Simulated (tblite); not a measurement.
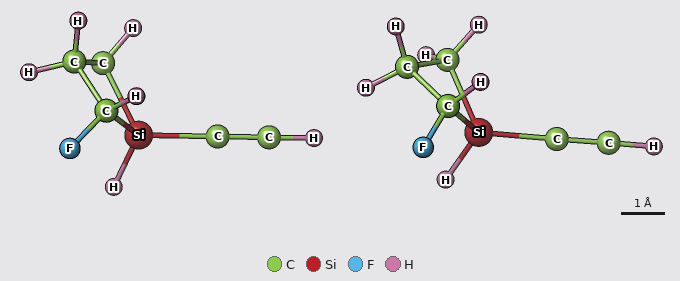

Two geometries of C₅H₇FSi, drawn at one scale. One is the start of a relaxation, the other its converged end. Style: ball-and-stick. Shown from a free direction.

All numbers below come from tblite, GFN2-xTB geometry optimisation, gas phase. 

Question: Which one is relaxed?

Answer: The left one is the relaxed one. The largest move after the best rigid fit is that of an H atom, 0.55 Å. By element the largest moves are H 0.55 Å, F 0.36 Å, C 0.22 Å, Si 0.12 Å. Some distances before and after: C–F 1.352 → 1.387 Å, C–C 1.568 → 1.537 Å, H–Si 1.490 → 1.460 Å, C–Si 1.889 → 1.917 Å. Among the angles between lasting bonds that change: F–C–H 112.3° → 105.4°, Si–C–H 110.6° → 117.0°, C–Si–H 112.0° → 118.3°. After 65 geometry steps the energy has fallen by 6.30 kcal/mol.

Cost: the GFN2-xTB geometry optimisation behind this (14 atoms in its input) took 0.39 s on one thread of Arm Neoverse V1, with a peak memory of 0.18 GiB. The host was shared with other jobs.
